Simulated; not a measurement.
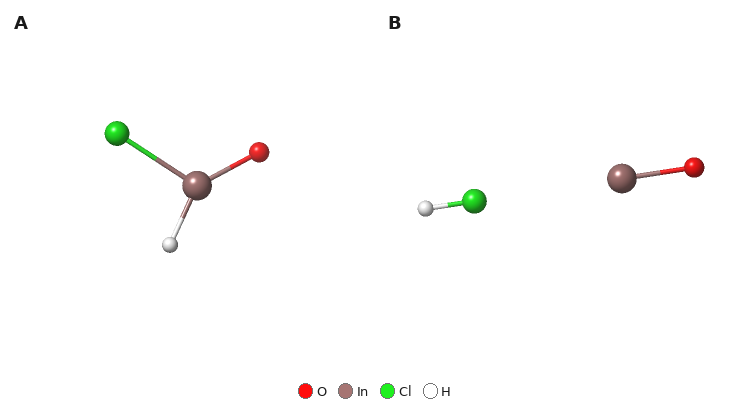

2 stationary structures of one formula. Charge −1, singlet. Geometries: PBE0-D4/def2-TZVPD. Electronic energies: RHF-CCSD(T) (frozen core)/def2-TZVPPD, without zero-point energy. No frequency run is at hand to confirm each as a minimum.

**Which is lowest in energy, and by how much?**

A is lowest (Cs); B lies 116.7 kJ/mol above it (C∞v).

Give E(B) − E(A) in kJ/mol at these levels too: ωB97M-V/def2-TZVPPD; PBE0-D4/def2-TZVPD; RHF-CCSD(T) (frozen core)/def2-TZVPPD; PBE-D4/def2-TZVPPD; r2SCAN-D4/def2-TZVPPD; B3LYP-D4/def2-TZVPPD; PBE0-D4/def2-TZVPPD.

```json
{"level": "ωB97M-V/def2-TZVPPD", "E(B) − E(A) (kJ/mol)": "+130.3"}
{"level": "PBE0-D4/def2-TZVPD", "E(B) − E(A) (kJ/mol)": "+127.8"}
{"level": "RHF-CCSD(T) (frozen core)/def2-TZVPPD", "E(B) − E(A) (kJ/mol)": "+116.7"}
{"level": "PBE-D4/def2-TZVPPD", "E(B) − E(A) (kJ/mol)": "+106.5"}
{"level": "r2SCAN-D4/def2-TZVPPD", "E(B) − E(A) (kJ/mol)": "+130.4"}
{"level": "B3LYP-D4/def2-TZVPPD", "E(B) − E(A) (kJ/mol)": "+111.1"}
{"level": "PBE0-D4/def2-TZVPPD", "E(B) − E(A) (kJ/mol)": "+126.3"}
```

Time and hardware: 14 timed runs behind this (inputs of 4 atoms) took 2.1 to 58 s of wall time each (median 4.3 s), on 2 threads of Arm Neoverse V1. Of these: PBE-D4/def2-TZVPPD (2 runs), 2.1 to 2.3 s each; CCSD(T)/def2-TZVPPD (2 runs), 57 to 58 s each. This isn't a like-for-like benchmark. The hosts were shared with other jobs. The program was a development build.
